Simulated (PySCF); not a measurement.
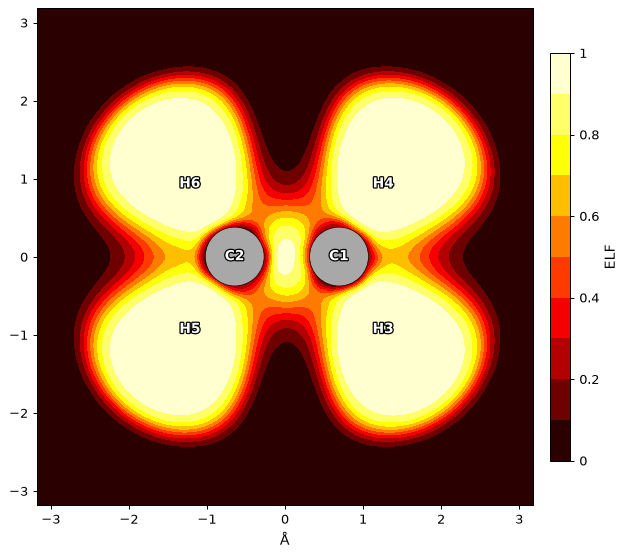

Figure. C2H4···H4P (charge +1). ELF on the plane of atoms H3, C1 and H4. Grey discs cover the atomic cores.

Geometry: PBE0-D3(BJ)/def2-SVPD.

The calculation used wB97M-D3(BJ)/def2-TZVPD, SCF density, gas phase (PySCF 2.14.0).

Input file:

```
{"job": {"kind": "inter", "xc": "wB97M-D3(BJ)", "basis": "def2-TZVPD", "pairs": false}, "charge": 1, "multiplicity": 1, "parts": [{"atoms": "0-5", "charge": 0, "multiplicity": 1}, {"atoms": "6-10", "charge": 1, "multiplicity": 1}]}
C     -0.492540    -0.064705     0.215773
C      0.836101     0.012770     0.074073
H     -1.135981     0.801986     0.041466
H     -0.977261    -0.979178     0.568651
H      1.324728     0.945210    -0.221516
H      1.485850    -0.835708     0.305290
P     -0.184584    -1.050894    -3.294831
H      0.087975    -2.424204    -3.457773
H     -1.500764    -0.817468    -3.742368
H     -0.028191    -0.644717    -1.911136
H      0.689795    -0.335863    -4.138177
```

Run with:

```sh
OMP_NUM_THREADS=1 python cluster_run.py task.json out
```

> What does the map show?

- The plane passes through C and H nuclei.
- C–C (1.34 Å): the ELF peaks at about 0.95 between the atoms (a multiple bond).
- C–H (1.09 Å): the ELF climbs to about 1 towards the hydrogen, as it does in any bond to H; a covalent bond by its length.

Time and hardware: the PySCF run behind this (11 atoms in its input) took 48 s (wall time) on one thread of Arm Neoverse V1, with a peak memory of 0.62 GiB. The host was shared with other jobs.
